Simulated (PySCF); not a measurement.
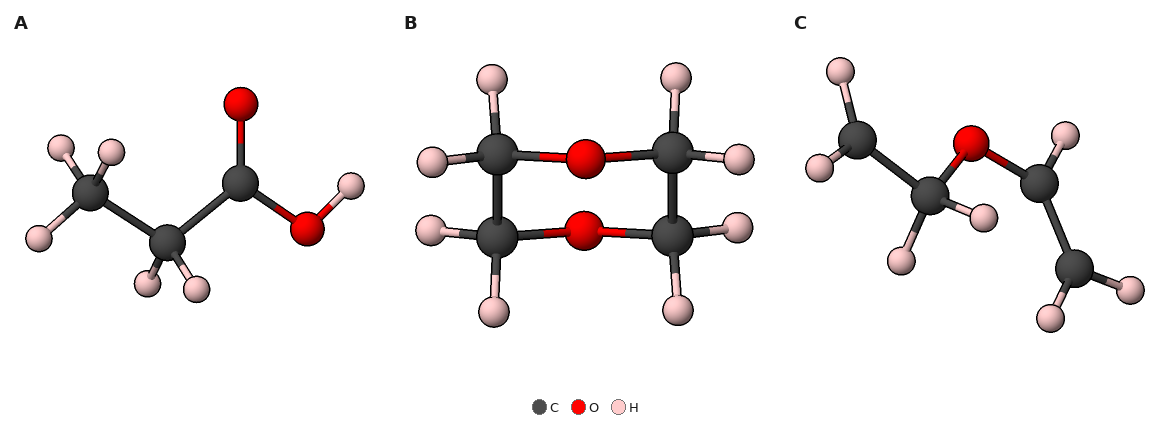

Figure made from data computed with PySCF.

```xyz
12
charge 0, multiplicity 2
C    -2.2029   -0.4462    0.0026
C    -0.8322    0.0702   -0.1806
O     0.0685   -0.7272    0.5471
C     1.3682   -0.4022    0.4930
C     1.9430    0.6057   -0.1745
H    -3.0371    0.0202   -0.5240
H    -2.3829   -1.2796    0.6834
H    -0.7505    1.1289    0.1544
H    -0.5450    0.0801   -1.2554
H     1.9572   -1.0988    1.0976
H     1.3916    1.3204   -0.7873
H     3.0246    0.7270   -0.1082
```

### Which picture belongs to the input above?

C. The file holds C4H7O, `[CH2]COC=C`.

Time and hardware: 3 timed runs behind this (inputs of 11 to 14 atoms) took 32 to 47 s of wall time each, on one thread (processor not recorded).
